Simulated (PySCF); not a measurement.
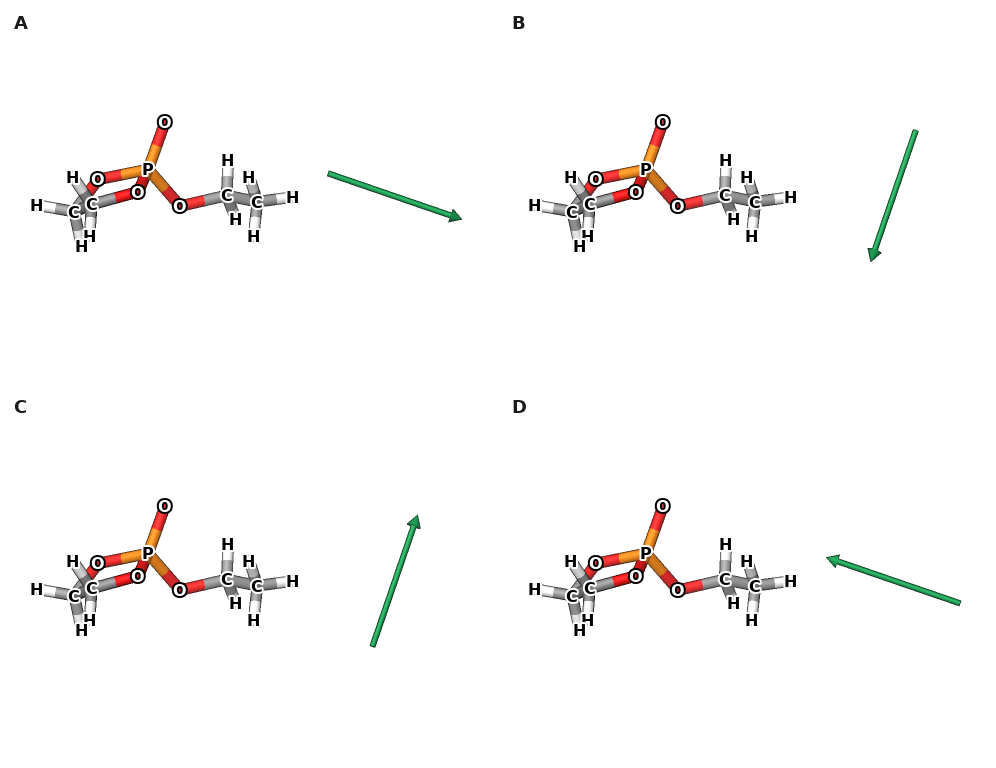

The same molecule four times, each with an arrow. The computed structure is the end point of a PBE0-D3(BJ)/def2-SVP optimisation. No frequency run is at hand to confirm it as a minimum. Properties computed with WP04/pcSseg-1 in chloroform (IEF-PCM) (PySCF 2.14.0).

Which arrow points along the dipole moment, from the negative to the positive end?

Answer. B. The dipole moment is 4.61 D.

Timing: the WP04/pcSseg-1 NMR shielding run behind this (18 atoms in its input) took 35 s (wall time) on one thread of Arm Neoverse V1, with a peak memory of 1.2 GiB. The host was shared with other jobs.
